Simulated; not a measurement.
# Emission and its phonon sideband, S = 3.1

A model of a colour centre with displaced harmonic modes; the modes are chosen for illustration and stand for no material. The left panel shows six vibrations and how strongly an electronic transition excites each, the right one the spectrum that follows, at 77 K and 300 K. The transition without any vibration lies at 4.319 eV (dashed).

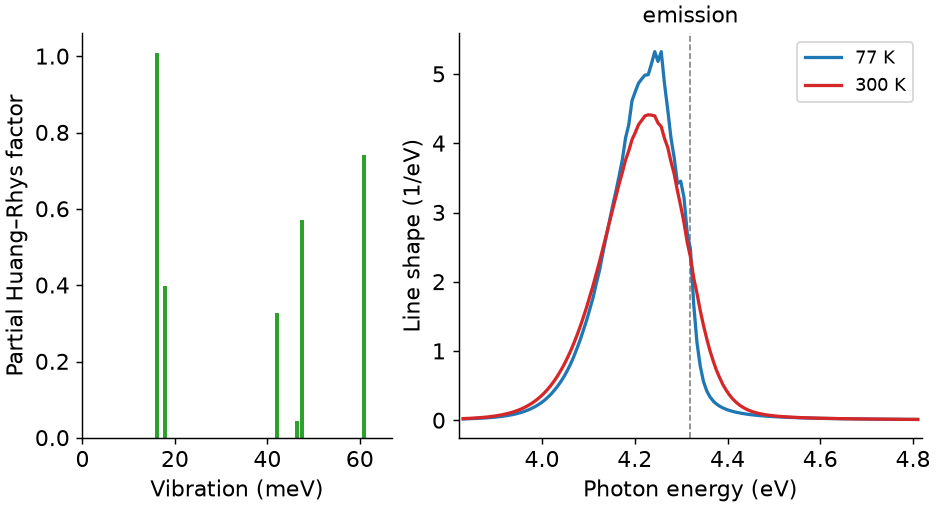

The Huang–Rhys factors add up to 3.09, the mean number of quanta that the transition leaves behind at low temperature. The mode at 60.8 meV carries the largest part of the relaxation energy, which is 0.11 eV in all. At absolute zero the zero-phonon line has a share exp(−3.09) = 0.045 of the line shape, before the factor of the photon energy that emission and absorption add; the rest makes the sideband. From 77 K to 300 K the emission's width at half height goes from 168 to 196 meV.

Values given without a source come from calculations.

The run (sum-sidebands (post-processing)) took 0.5 s on 1 thread of Arm Neoverse N1, shared host.
